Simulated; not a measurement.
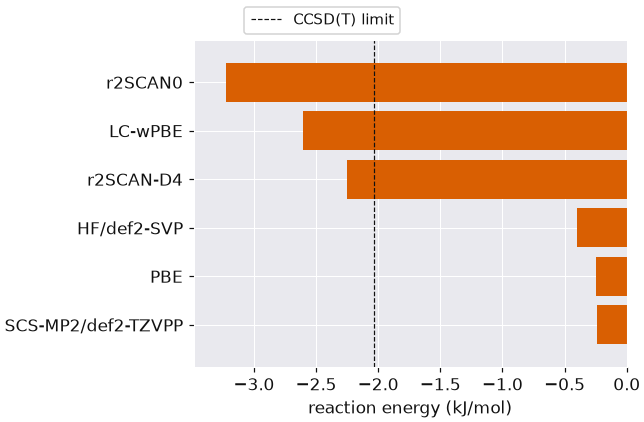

Electronic reaction energy of SiH₃TeOF (O[SiH](F)[TeH]) + GeSiH₃Cl₃ (Cl[Si](Cl)(Cl)[GeH3]) → SiH₂TeOClF (O[Si](F)(Cl)[TeH]) + GeSiH₄Cl₂ (Cl[SiH](Cl)[GeH3]) (SMILES in brackets) at several levels (functionals in def2-TZVPP unless a basis is named), isolated molecules at PBE0-D4 triple-zeta geometries, minima by their frequencies, no zero-point or thermal terms. The line is frozen-core CCSD(T) at the basis limit (MP2 extrapolated from triple and quadruple zeta, plus CCSD(T) less MP2 in a smaller set). No dispersion term is added to r2SCAN0, LC-wPBE and PBE. The distance of HF/def2-SVP and SCS-MP2/def2-TZVPP to the limit includes basis error. Core potentials past Kr.

**What range do the values span, the line included?**

From −3.2 kJ/mol (r2SCAN0) to −0.2 kJ/mol (SCS-MP2/def2-TZVPP).

**Give the values.**

```
             level  kJ/mol  less CCSD(T) limit
           r2SCAN0    −3.2                −1.2
           LC-wPBE    −2.6                −0.6
         r2SCAN-D4    −2.3                −0.2
       HF/def2-SVP    −0.4                 1.6
               PBE    −0.2                 1.8
SCS-MP2/def2-TZVPP    −0.2                 1.8
     CCSD(T) limit    −2.0                 0.0
```

Caveats: no scalar relativity up to krypton; outer-core shells are correlated without core-valence functions, which makes the correlated values less sure; spin-orbit coupling is left out, and with Te it can shift these values.
